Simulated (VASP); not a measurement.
## Mg₂Si: single-point calculation

The run: single-point calculation of Mg₂Si (3 atoms in the cell). Method and program: DFT, plane waves, PAW, settings varied from a PBE run (VASP 6.6.1).

The structure was built on a prototype by a generator. The geometry comes from this level: r2SCAN (a point of a series of strains).

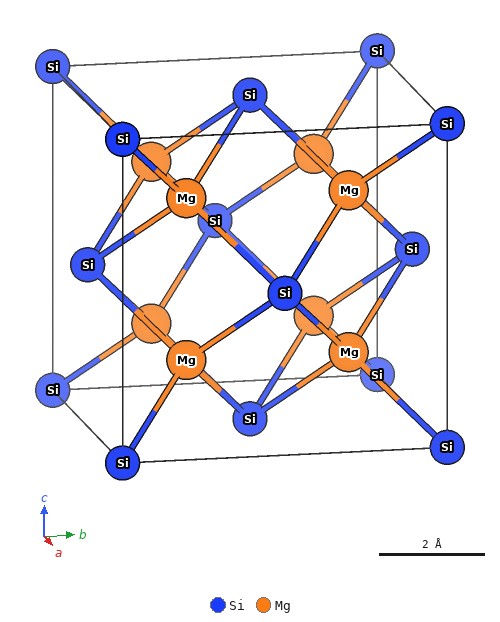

The input geometry (ball-and-stick view of the cell 4 times as large as that of the calculation, set on its symmetry axes, seen slightly off an axis).

INCAR:
```
SIGMA = 0.020000
EDIFF = 1.00e-07
GGA = PE
PREC = Accurate
IBRION = -1
ISIF = 2
ISMEAR = -1
NBANDS = 11
NELM = 120
NSW = 0
LASPH = .TRUE.
LCHARG = .FALSE.
LWAVE = .FALSE.
LREAL = .FALSE.
ENCUT = 200
```

KPOINTS:
```
KPOINTS created by Atomic Simulation Environment
0
Gamma
8 8 8
0 0 0
```

POSCAR:
```
Si Mg
 1.0000000000000000
     0.0000000000000000    3.1689631854572040    3.1689631854572040
     3.1689631854572040    0.0000000000000000    3.1689631854572040
     3.1689631854572040    3.1689631854572040    0.0000000000000000
 Si  Mg
   1   2
Cartesian
 -0.0000000000000000 -0.0000000000000000  0.0000000000000000
  1.5844815927286025  1.5844815927286025  1.5844815927286025
  4.7534447781858065  4.7534447781858056  4.7534447781858056
```

Launch command:
```bash
mpirun -np 1 vasp_std
```

OSZICAR:
```
N       E                     dE             d eps       ncg     rms          rms(c)
DAV:   1    -0.138134890018E+01   -0.13813E+01   -0.15833E+03   638   0.251E+02
DAV:   2    -0.921198778826E+01   -0.78306E+01   -0.73570E+01   820   0.441E+01
DAV:   3    -0.945178165005E+01   -0.23979E+00   -0.23942E+00   800   0.646E+00
DAV:   4    -0.945284611500E+01   -0.10645E-02   -0.10644E-02   754   0.571E-01
DAV:   5    -0.945285329521E+01   -0.71802E-05   -0.71802E-05   774   0.434E-02    0.416E+00
DAV:   6    -0.896587316686E+01    0.48698E+00   -0.10040E+00   695   0.332E+00    0.242E+00
DAV:   7    -0.889914574418E+01    0.66727E-01   -0.37012E-01   743   0.217E+00    0.110E+00
DAV:   8    -0.889903480288E+01    0.11094E-03   -0.13925E-02   698   0.553E-01    0.340E-01
DAV:   9    -0.889890460509E+01    0.13020E-03   -0.40253E-04   734   0.863E-02    0.172E-01
DAV:  10    -0.889898294694E+01   -0.78342E-04   -0.24341E-04   719   0.633E-02    0.582E-02
DAV:  11    -0.889897180181E+01    0.11145E-04   -0.36530E-05   729   0.214E-02    0.108E-02
DAV:  12    -0.889897280388E+01   -0.10021E-05   -0.51592E-06   701   0.105E-02    0.498E-03
DAV:  13    -0.889897291268E+01   -0.10881E-06   -0.16378E-07   656   0.171E-03    0.150E-03
DAV:  14    -0.889897292125E+01   -0.85705E-08   -0.18435E-08   379   0.629E-04
   1 F= -.88989729E+01 E0= -.88989643E+01  d E =-.173354E-04
```

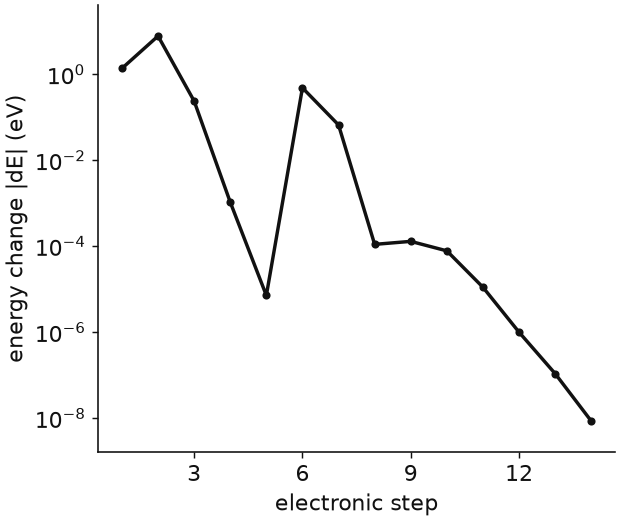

Convergence of the self-consistent field: energy change |dE| against the electronic step. It takes 14 electronic steps. The density is held fixed in the first few steps, and dE rises again when its update begins.

Parts of OUTCAR:
```
k-points           NKPTS =     29   k-points in BZ     NKDIM =     29   number of bands    NBANDS=     11

   NELECT =       8.0000    total number of electrons

   dimension x,y,z NGX =    24 NGY =   24 NGZ =   24
   dimension x,y,z NGXF=    48 NGYF=   48 NGZF=   48

  energy-cutoff  :      200.00
  volume of cell :       63.65
      direct lattice vectors                 reciprocal lattice vectors
     0.000000000  3.168963185  3.168963185    -0.157780312  0.157780312  0.157780312
     3.168963185  0.000000000  3.168963185     0.157780312 -0.157780312  0.157780312
     3.168963185  3.168963185  0.000000000     0.157780312  0.157780312 -0.157780312

 k-points in reciprocal lattice and weights: KPOINTS created by Atomic Simulation Env
   0.00000000  0.00000000  0.00000000       0.002
   0.12500000  0.00000000  0.00000000       0.016
   0.25000000  0.00000000  0.00000000       0.016
   0.37500000  0.00000000  0.00000000       0.016
   0.50000000  0.00000000  0.00000000       0.008
   0.12500000  0.12500000  0.00000000       0.012
   0.25000000  0.12500000  0.00000000       0.047
   0.37500000  0.12500000  0.00000000       0.047
   0.50000000  0.12500000  0.00000000       0.047
  -0.37500000  0.12500000  0.00000000       0.047
  -0.25000000  0.12500000  0.00000000       0.047
  -0.12500000  0.12500000  0.00000000       0.023
   0.25000000  0.25000000  0.00000000       0.012
   0.37500000  0.25000000  0.00000000       0.047
   0.50000000  0.25000000  0.00000000       0.047
  -0.37500000  0.25000000  0.00000000       0.047
  -0.25000000  0.25000000  0.00000000       0.023
   0.37500000  0.37500000  0.00000000       0.012
   0.50000000  0.37500000  0.00000000       0.047
  -0.37500000  0.37500000  0.00000000       0.023
   0.50000000  0.50000000  0.00000000       0.006
   0.37500000  0.25000000  0.12500000       0.047
   0.50000000  0.25000000  0.12500000       0.094
  -0.37500000  0.25000000  0.12500000       0.047
   0.50000000  0.37500000  0.12500000       0.047
  -0.37500000  0.37500000  0.12500000       0.094
  -0.25000000  0.37500000  0.12500000       0.047
  -0.37500000  0.50000000  0.12500000       0.023
  -0.25000000  0.50000000  0.25000000       0.012

 E-fermi :   3.7425

 k-point     1 :       0.0000    0.0000    0.0000
  band No.  band energies     occupation
      1      -5.5008      2.00000
      2       3.6400      1.98815
      3       3.6400      1.98815
      4       3.6400      1.98815
      5       5.5490      0.00000
      6       6.2347      0.00000
      7       6.2347      0.00000
      8       6.2347      0.00000
      9       9.3217      0.00000
     10       9.3217      0.00000
     11      10.1806      0.00000

 k-point     2 :       0.1250    0.0000    0.0000
  band No.  band energies     occupation
      1      -5.3598      2.00000
      2       2.4902      2.00000
      3       3.4851      1.99999
      4       3.4851      1.99999
      5       5.7137      0.00000
      6       6.5096      0.00000
      7       6.5096      0.00000
      8       6.9664      0.00000
      9       8.7239      0.00000
     10       8.7239      0.00000
     11      10.4320      0.00000

 k-point     3 :       0.2500    0.0000    0.0000
  band No.  band energies     occupation
      1      -4.9581      2.00000
      2       0.8447      2.00000
      3       3.2082      2.00000
      4       3.2082      2.00000
      5       5.3303      0.00000
      6       6.6832      0.00000
      7       6.6832      0.00000
      8       8.5052      0.00000
      9       8.7179      0.00000
     10       8.7179      0.00000
     11       9.8709      0.00000

 k-point     4 :       0.3750    0.0000    0.0000
  band No.  band energies     occupation
      1      -4.4000      2.00000
      2      -0.5244      2.00000
      3       3.0063      2.00000
      4       3.0063      2.00000
      5       5.0347      0.00000
      6       6.3720      0.00000
      7       6.3720      0.00000
      8       8.8112      0.00000
      9       9.9616      0.00000
     10       9.9616      0.00000
     11      10.7886      0.00000

 k-point     5 :       0.5000    0.0000    0.0000
  band No.  band energies     occupation
      1      -4.0647      2.00000
      2      -1.1367      2.00000
      3       2.9363      2.00000
      4       2.9363      2.00000
      5       4.9337      0.00000
      6       6.2139      0.00000
      7       6.2139      0.00000
      8       8.6674      0.00000
      9      11.7126      0.00000
     10      11.7126      0.00000
     11      11.8895      0.00000

 k-point     6 :       0.1250    0.1250    0.0000
  band No.  band energies     occupation
      1      -5.3125      2.00000
      2       2.6540      2.00000
      3       3.1361      2.00000
      4       3.1361      2.00000
      5       5.7223      0.00000
      6       6.4718      0.00000
      7       7.0021      0.00000
      8       7.0021      0.00000
      9       7.9411      0.00000
     10       9.5567      0.00000
     11      11.0726      0.00000

 k-point     7 :       0.2500    0.1250    0.0000
  band No.  band energies     occupation
      1      -4.9962      2.00000
      2       1.3595      2.00000
      3       2.7935      2.00000
      4       2.8491      2.00000
      5       5.6443      0.00000
      6       6.5426      0.00000
      7       6.9266      0.00000
      8       7.4669      0.00000
      9       8.9121      0.00000
     10       9.5765      0.00000
     11      10.8363      0.00000

 k-point     8 :       0.3750    0.1250    0.0000
  band No.  band energies     occupation
      1      -4.4778      2.00000
      2      -0.0410      2.00000
      3       2.4303      2.00000
      4       2.6210      2.00000
      5       5.4237      0.00000
      6       6.5032      0.00000
      7       7.1917      0.00000
      8       7.5605      0.00000
      9       9.9964      0.00000
     10      10.5651      0.00000
     11      10.9974      0.00000

 k-point     9 :       0.5000    0.1250    0.0000
  band No.  band energies     occupation
      1      -4.0131      2.00000
      2      -0.9350      2.00000
      3       2.0945      2.00000
      4       2.6573      2.00000
      5       5.3315      0.00000
      6       6.3061      0.00000
      7       6.7996      0.00000
      8       8.9736      0.00000
      9      10.0385      0.00000
     10      11.5405      0.00000
     11      12.0521      0.00000

 k-point    10 :      -0.3750    0.1250    0.0000
  band No.  band energies     occupation
      1      -4.1321      2.00000
      2      -0.7243      2.00000
      3       1.9472      2.00000
      4       2.8828      2.00000
      5       5.5111      0.00000
      6       6.3550      0.00000
      7       6.6525      0.00000
      8       9.1728      0.00000
      9       9.5857      0.00000
     10      10.6891      0.00000
     11      11.5970      0.00000

 k-point    11 :      -0.2500    0.1250    0.0000
  band No.  band energies     occupation
      1      -4.6667      2.00000
      2       0.4022      2.00000
      3       2.0506      2.00000
      4       3.2269      2.00000
      5       5.8638      0.00000
      6       6.6702      0.00000
      7       6.7794      0.00000
      8       8.0831      0.00000
      9       8.1135      0.00000
     10      10.6726      0.00000
     11      11.0199      0.00000

 k-point    12 :      -0.1250    0.1250    0.0000
  band No.  band energies     occupation
      1      -5.1309      2.00000
      2       1.7224      2.00000
      3       2.5626      2.00000
      4       3.5217      1.99997
      5       6.1437      0.00000
      6       6.5610      0.00000
      7       6.6355      0.00000
      8       7.5041      0.00000
      9       7.8538      0.00000
     10       9.3893      0.00000
     11      11.1908      0.00000

 k-point    13 :       0.2500    0.2500    0.0000
  band No.  band energies     occupation
      1      -4.7728      2.00000
      2       1.2204      2.00000
      3       2.3811      2.00000
      4       2.3811      2.00000
      5       4.8835      0.00000
      6       5.4355      0.00000
      7       8.4787      0.00000
      8       8.4787      0.00000
      9       9.0811      0.00000
     10      10.2396      0.00000
     11      12.4532      0.00000

 k-point    14 :       0.3750    0.2500    0.0000
  band No.  band energies     occupation
      1      -4.3338      2.00000
      2       0.3273      2.00000
      3       1.7704      2.00000
      4       2.1576      2.00000
      5       4.7475      0.00000
      6       5.4728      0.00000
      7       8.3976      0.00000
      8       8.6427      0.00000
      9      10.8493      0.00000
     10      11.1431      0.00000
     11      12.2764      0.00000

 k-point    15 :       0.5000    0.2500    0.0000
  band No.  band energies     occupation
      1      -3.8555      2.00000
      2      -0.4696      2.00000
      3       1.0476      2.00000
      4       2.1710      2.00000
      5       4.6518      0.00000
      6       6.8221      0.00000
      7       8.1743      0.00000
      8       8.2006      0.00000
      9      11.2057      0.00000
     10      11.5554      0.00000
     11      12.7046      0.00000

 k-point    16 :      -0.3750    0.2500    0.0000
  band No.  band energies     occupation
      1      -3.7742      2.00000
      2      -0.5444      2.00000
      3       0.6378      2.00000
      4       2.4161      2.00000
      5       4.9070      0.00000
      6       7.7261      0.00000
      7       7.8819      0.00000
      8       8.7851      0.00000
      9       9.4937      0.00000
     10       9.9696      0.00000
     11      12.3349      0.00000

 k-point    17 :      -0.2500    0.2500    0.0000
  band No.  band energies     occupation
      1      -4.1930      2.00000
      2       0.0461      2.00000
      3       0.8347      2.00000
      4       2.8334      2.00000
      5       5.4658      0.00000
      6       7.7766      0.00000
      7       7.8311      0.00000
      8       7.8435      0.00000
      9       7.8754      0.00000
     10      11.3196      0.00000
     11      12.4824      0.00000

 k-point    18 :       0.3750    0.3750    0.0000
  band No.  band energies     occupation
      1      -4.0011      2.00000
      2      -0.1105      2.00000
      3       1.8652      2.00000
      4       1.8652      2.00000
      5       4.2495      0.00000
      6       4.2830      0.00000
      7      10.1016      0.00000
      8      10.1016      0.00000
      9      11.1663      0.00000
     10      11.3738      0.00000
     11      13.6896      0.00000

 k-point    19 :       0.5000    0.3750    0.0000
  band No.  band energies     occupation
      1      -3.6298      2.00000
      2      -0.5382      2.00000
      3       1.1175      2.00000
      4       1.8133      2.00000
      5       4.1177      0.00000
      6       4.9793      0.00000
      7      10.0413      0.00000
      8      10.1351      0.00000
      9      11.7888      0.00000
     10      11.8076      0.00000
     11      13.0254      0.00000

 k-point    20 :      -0.3750    0.3750    0.0000
  band No.  band energies     occupation
      1      -3.5251      2.00000
      2      -0.3810      2.00000
      3       0.1869      2.00000
      4       2.0099      2.00000
      5       4.3494      0.00000
      6       6.6471      0.00000
      7       9.5280      0.00000
      8       9.7803      0.00000
      9       9.8053      0.00000
     10      10.0165      0.00000
     11      14.2774      0.00000

 k-point    21 :       0.5000    0.5000    0.0000
  band No.  band energies     occupation
      1      -3.5032      2.00000
      2      -0.8061      2.00000
      3       1.6870      2.00000
      4       1.6870      2.00000
      5       3.8447      0.01201
      6       4.0718      0.00000
      7      11.6080      0.00000
      8      11.6080      0.00000
      9      12.1439      0.00000
     10      12.1439      0.00000
     11      12.5380      0.00000

 k-point    22 :       0.3750    0.2500    0.1250
  band No.  band energies     occupation
      1      -4.6158      2.00000
      2       0.6996      2.00000
      3       1.7330      2.00000
      4       2.7303      2.00000
      5       5.8836      0.00000
      6       6.1217      0.00000
      7       6.8729      0.00000
      8       8.2711      0.00000
      9       8.9859      0.00000
     10      11.2004      0.00000
     11      12.1004      0.00000

 k-point    23 :       0.5000    0.2500    0.1250
  band No.  band energies     occupation
      1      -4.0995      2.00000
      2      -0.2453      2.00000
      3       1.2446      2.00000
      4       2.3456      2.00000
      5       5.8017      0.00000
      6       6.3307      0.00000
      7       7.3075      0.00000
      8       8.3147      0.00000
      9      10.0562      0.00000
     10      11.4196      0.00000
     11      11.9005      0.00000

 k-point    24 :      -0.3750    0.2500    0.1250
  band No.  band energies     occupation
      1      -3.8018      2.00000
      2      -0.7496      2.00000
      3       1.1478      2.00000
      4       2.1652      2.00000
      5       5.8097      0.00000
      6       6.0676      0.00000
      7       8.1860      0.00000
      8       8.7371      0.00000
      9       9.5240      0.00000
     10      11.1666      0.00000
     11      12.4501      0.00000

 k-point    25 :       0.5000    0.3750    0.1250
  band No.  band energies     occupation
      1      -3.9051      2.00000
      2      -0.1464      2.00000
      3       1.1714      2.00000
      4       1.6874      2.00000
      5       5.1336      0.00000
      6       5.3526      0.00000
      7       8.0884      0.00000
      8      10.0888      0.00000
      9      10.7832      0.00000
     10      11.6679      0.00000
     11      13.3791      0.00000

 k-point    26 :      -0.3750    0.3750    0.1250
  band No.  band energies     occupation
      1      -3.5798      2.00000
      2      -0.3576      2.00000
      3       0.4417      2.00000
      4       1.5259      2.00000
      5       5.2983      0.00000
      6       6.7480      0.00000
      7       7.6963      0.00000
      8       9.2600      0.00000
      9      10.2399      0.00000
     10      11.9197      0.00000
     11      12.8801      0.00000

 k-point    27 :      -0.2500    0.3750    0.1250
  band No.  band energies     occupation
      1      -3.6902      2.00000
      2      -0.1772      2.00000
      3       0.2362      2.00000
      4       1.8214      2.00000
      5       5.6738      0.00000
      6       7.1691      0.00000
      7       7.3966      0.00000
      8       8.9256      0.00000
      9       9.9798      0.00000
     10      10.4335      0.00000
     11      13.6006      0.00000

 k-point    28 :      -0.3750    0.5000    0.1250
  band No.  band energies     occupation
      1      -3.4791      2.00000
      2      -0.5927      2.00000
      3       0.9779      2.00000
      4       1.2650      2.00000
      5       4.8162      0.00000
      6       5.1634      0.00000
      7       9.5445      0.00000
      8       9.7014      0.00000
      9      11.7564      0.00000
     10      12.1695      0.00000
     11      12.5158      0.00000

 k-point    29 :      -0.2500    0.5000    0.2500
  band No.  band energies     occupation
      1      -3.4543      2.00000
      2       0.0304      2.00000
      3       0.0304      2.00000
      4       0.9697      2.00000
      5       6.3230      0.00000
      6       7.2426      0.00000
      7       7.2426      0.00000
      8       7.5704      0.00000
      9      12.1342      0.00000
     10      12.1342      0.00000
     11      12.2002      0.00000

  Total        0.2185597      0.2185597      0.2185597     -0.0000000     -0.0000000      0.0000000
  in kB        5.5017268      5.5017268      5.5017268     -0.0000000     -0.0000000      0.0000000
  external PRESSURE =       5.5017268 kB  Pullay stress =       0.0000000 kB

 POSITION                                       TOTAL-FORCE (eV/Angst)
 -----------------------------------------------------------------------------------
      0.00000      0.00000      0.00000        -0.000000      0.000000      0.000000
      1.58448      1.58448      1.58448        -0.000000     -0.000000     -0.000000
      4.75344      4.75344      4.75344         0.000000      0.000000      0.000000
 -----------------------------------------------------------------------------------
    total drift:                               -0.000000     -0.000000     -0.000000

  FREE ENERGIE OF THE ION-ELECTRON SYSTEM (eV)
  ---------------------------------------------------
  free  energy   TOTEN  =        -8.8989729213 eV

  energy  without entropy=       -8.8989555858  energy(sigma->0) =       -8.89896425
```

Key numbers:

```json
{"quantity": "outcome", "value": "converged"}
{"quantity": "space group (tolerance 0.01 Å)", "value": "Fm-3m (225)"}
{"quantity": "electrons treated", "value": "8"}
{"quantity": "free energy", "value": "−8.8990 eV"}
{"quantity": "Fermi energy", "value": "3.743 eV"}
{"quantity": "band gap", "value": "0.20 eV"}
{"quantity": "pressure", "value": "0.55 GPa"}
{"quantity": "largest force (length of the vector)", "value": "under 0.001 eV/Å"}
{"quantity": "hardware", "value": "1 CPU thread, shared host"}
{"quantity": "wall time", "value": "7.1 s"}
{"quantity": "peak memory", "value": "0.13 GiB"}
```

Notes:

Settings chosen away from the usual ones: ENCUT = 200. These settings are looser than, or depart from, a standard set-up, so the numbers are not reference values for this system.

Hardware: one MPI rank of Intel Xeon Platinum 8488C. The machine was shared with other jobs.
